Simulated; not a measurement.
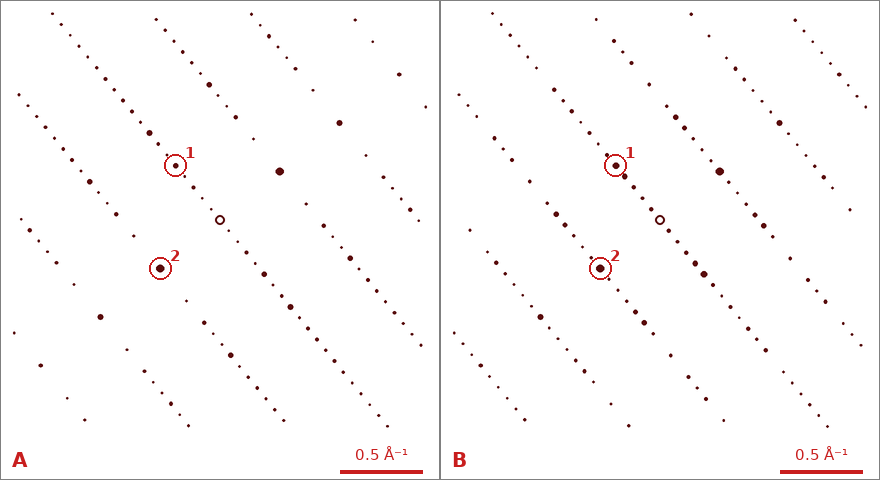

Kinematic electron diffraction patterns (300 kV, B = 0.5 Å², same scale) along [1-10] of the run's own cell, for the start and the end of one relaxation of Cd4AgAs3 with DFT, PAW plane waves, pbe. k mesh 5×5×5. The start is a generated model structure, and the relaxation ends in the nearest stationary point of its symmetry, not necessarily the ground state. Spot 1 is 0 0 -5 and spot 2 is 1 1 0 in both.

Start structure:

```yaml
crystal:
  lattice:
    - [4.23337, 0.00000, 0.00000]
    - [-2.11668, 3.66620, 0.00000]
    - [-2.11668, 1.22207, 11.64982]
  atoms:
    - { symbol: Ag, position: [0.50000, 0.50000, 0.50000] }
    - { symbol: Cd, position: [0.08647, 0.91353, 0.25941] }
    - { symbol: Cd, position: [0.91353, 0.08647, 0.74059] }
    - { symbol: Cd, position: [0.30242, 0.69758, 0.90726] }
    - { symbol: Cd, position: [0.69758, 0.30242, 0.09274] }
    - { symbol: As, position: [0.23100, 0.76900, 0.69300] }
    - { symbol: As, position: [0.76900, 0.23100, 0.30700] }
    - { symbol: As, position: [0.00000, 0.00000, 0.00000] }
```

Which pattern belongs to the start structure, and which to the relaxed one?

B is the start: its cell gives d(1) = 2.330 Å, d(2) = 2.117 Å and an angle of 90.0°. The spot positions hardly differ, so the intensities decide: those computed from the start structure match B, and A is the relaxed structure.

Name reflections whose intensity changes strongly on relaxation.

1 1 4, 2 2 4 fade out of sight; 0 0 13 comes into sight; 0 0 4 goes from 19 to 0.1 % of the strongest spot; 0 0 8 goes from 3.9 to 25 % of the strongest spot; 1 1 8 goes from 2.4 to 16 % of the strongest spot.

What did the relaxation do to the structure and the energy?

The cell was held fixed; with the mean shift removed, the atoms moved by up to 0.71 Å relative to the cell; the space group stayed R-3m (No. 166); the free energy fell by 200 meV an atom.

Timing: the run behind this (8 atoms in its input) took 67 s of wall time on 2 threads of Arm Neoverse V1, with a peak memory of 0.65 GiB. Launch command: `dft run input.yaml --threads 2 --pin off --max-ram 2560MiB --backend cpu --events-out ev --progress --plain --runs-dir out`. The host was shared, and the program was a development build.
